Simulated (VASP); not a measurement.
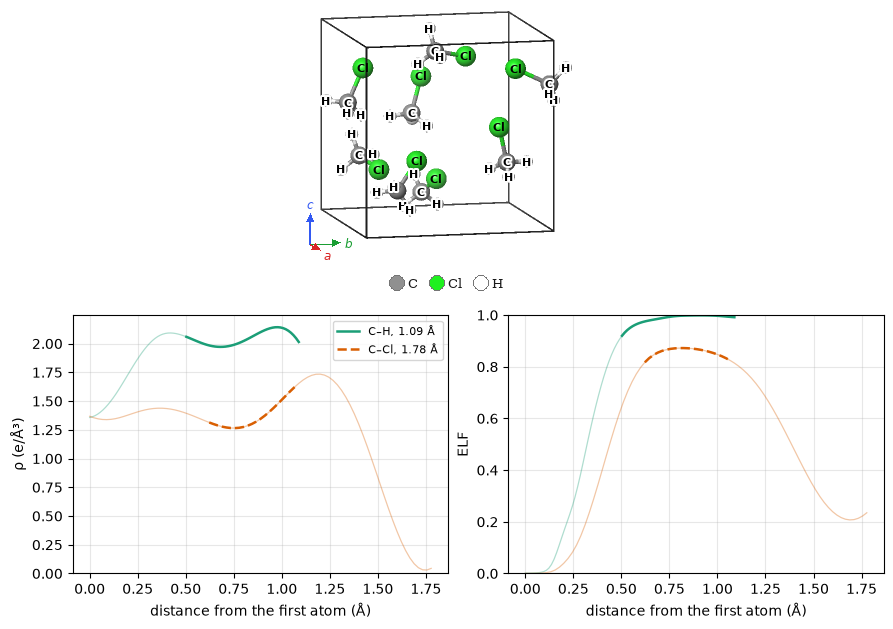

Figure 1: H3CCl (amorphous cell). Valence charge density (pseudo) and electron localisation function along straight lines between neighbouring atoms. Thin, pale parts lie inside the atomic spheres. The structure is drawn too.

Not relaxed (largest force 0.4 eV/Å).

Computed with VASP Kohn-Sham DFT of a periodic cell, PBE with D3(BJ), VASP PAW PBE potentials, recommended (VASP).

In a PAW calculation such maps are meaningful between the atoms, not at the nuclei.

### What can be read from the curves?

C–H (1.09 Å): the density is about 2 e/Å³ at the midpoint; the ELF climbs to about 1 towards the hydrogen, as it does in any bond to H: an ordinary covalent bond to hydrogen.
C–Cl (1.78 Å): the density is about 1.3 e/Å³ at the midpoint; the ELF peaks at about 0.85 between the atoms: a covalent bond.

Timing: the PBE+D3(BJ) single point behind this (40 atoms in its input) needed 75 s of wall time on one MPI rank of Intel Xeon 6975P-C (Granite Rapids). Launch command: `mpirun -np 1 vasp_gam > vasp.out`. The host was shared with other jobs, which can slow a run.
